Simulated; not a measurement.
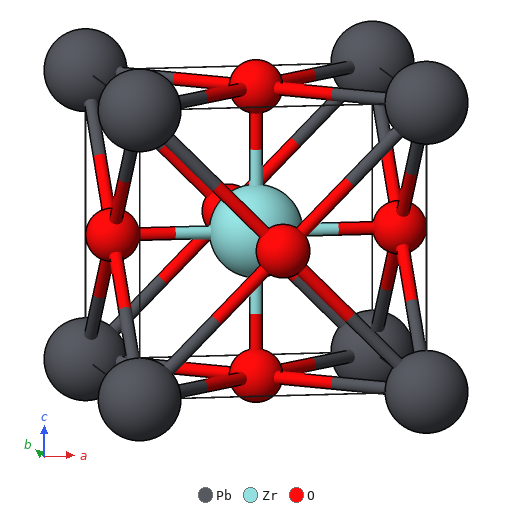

System: ZrPbO₃, space group Pm-3m (No. 221) (cell built by us, not taken from a database). The picture shows the cell.

The given structure:
```xyz
5
Lattice="4.1599 0.0000 0.0000 0.0000 4.1599 0.0000 0.0000 0.0000 4.1599" Properties=species:S:1:pos:R:3 pbc="T T T"
Pb    0.0000    0.0000    0.0000
Zr    2.0800    2.0800    2.0800
O     2.0800    2.0800    0.0000
O     2.0800    0.0000    2.0800
O     0.0000    2.0800    2.0800
```

How it was computed, with an electronic-structure code: elastic stress-strain coefficients at zero temperature from small strains of the given cell, Voigt order xx yy zz yz xz xy, Cartesian axes of the cell vectors; plane waves with PAW datasets, Γ-centred k mesh. Level: r2SCAN, no spin polarisation.

| setting | value |
| --- | --- |
| wave cutoff | 500 eV |
| k mesh | 6×6×6 |
| occupations | fixed |
| ions | relaxed |
| strain amplitude | 0.002 |

Describe the result: the stiffness matrix in Voigt order.

All six eigenvalues of the matrix are positive (the least is 69.6 GPa), so the crystal is mechanically stable. Over all directions E runs from 184 to 281 GPa, a ratio of 1.53. E is 281 GPa along x, y and z alike, and 184 GPa along the body diagonal x + y + z. The Hill averages are K = 170 GPa and G = 85 GPa, Poisson's ratio 0.29; K/G = 2.00.

Stiffness matrix C (GPa), Voigt order:
```
       xx     yy     zz    yz    xz    xy
xx  323.3   94.0   94.0   0.0   0.0   0.0
yy   94.0  323.3   94.0   0.0   0.0   0.0
zz   94.0   94.0  323.3   0.0   0.0   0.0
yz    0.0    0.0    0.0  69.6   0.0   0.0
xz    0.0    0.0    0.0   0.0  69.6   0.0
xy    0.0    0.0    0.0   0.0   0.0  69.6
```

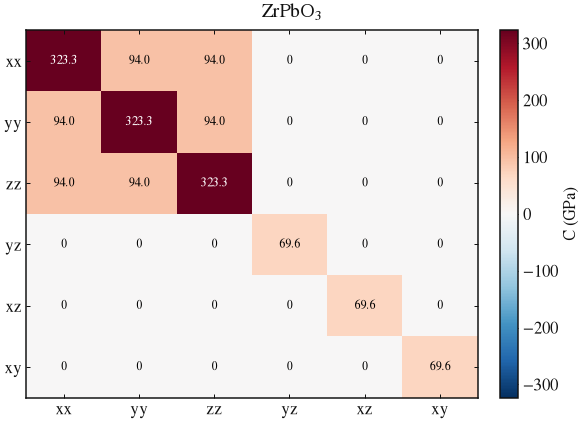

Caveats: cell is a saddle point at the zone centre.

Run time: the r2SCAN elastic-constant run behind this (5 atoms in its input) needed 33 s (wall time) on 2 threads of Arm Neoverse V1, with a peak memory of 0.59 GiB. The command was `dft run input.yaml --threads 2 --pin off --max-ram 7168MiB --backend cpu --events-out ev --progress --plain --runs-dir out`. The host was shared, so the time is rough. The program was a development build.
